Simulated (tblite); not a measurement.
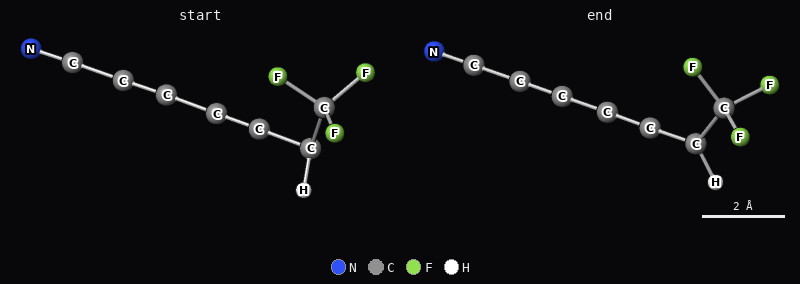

The structure of C7HF3N (multiplicity 2) before (left) and after (right) a relaxation, at one scale.

The picture is a ball-and-stick view, seen at a tilt.

All numbers below come from GFN2-xTB geometry optimisation, gas phase (tblite). 

### What changed between the two?

The largest move after the best rigid fit is that of the H atom, 0.55 Å. By element the largest moves are H 0.55 Å, F 0.53 Å, C 0.42 Å, N 0.22 Å. Among the contacts that change: C–C 1.473 → 1.331 Å, C–C 1.421 → 1.317 Å, C–C 1.432 → 1.345 Å, C–F 1.378 → 1.337 Å. Among the angles between lasting bonds that change: C–C–C 106.2° → 122.0°, C–C–H 108.4° → 122.3°, C–C–F 106.7° → 113.4°. After 83 geometry steps the energy has fallen by 136.9 kJ/mol. The run took 0.54 s on 1 thread of Arm Neoverse V1, with other jobs on the host.
